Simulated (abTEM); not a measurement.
# How CaSe diffracts electrons along [110]

CaSe in the cubic space group Fm3̄m; a = 5.969 Å. A parallel beam of 200 keV electrons enters along [110]; the intensities behind ever thicker crystals come from a multislice simulation (abTEM) with the atoms at rest. Each diffracted beam stands for itself alone; its equivalents by symmetry are as strong.

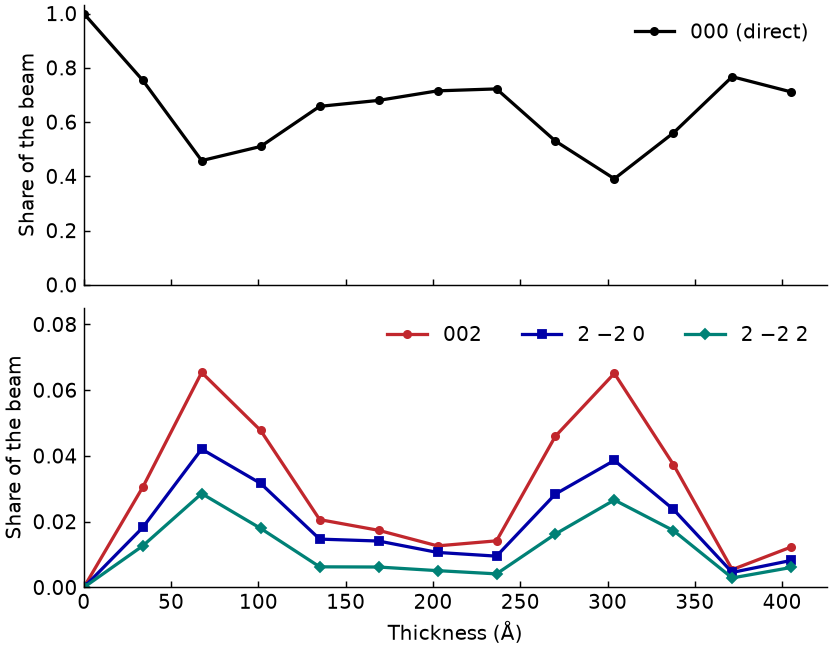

The direct beam falls to 46 % near 68 Å and is back at 72 % near 236 Å. Electrons scatter so strongly that those in the diffracted beams are scattered back again; in thick crystals intensity swings to and fro between the beams. The strongest diffracted beam, 002, reaches 6.5 % at 68 Å. The potential includes the change by bonding. With free atoms instead, the largest difference among the thicknesses shown is on 000 at 405 Å: 69.6 instead of 71.1 %.

Measured cost: 12 s on 1 thread of Arm Neoverse V1, shared host (abTEM, diffraction pattern, CaSe).
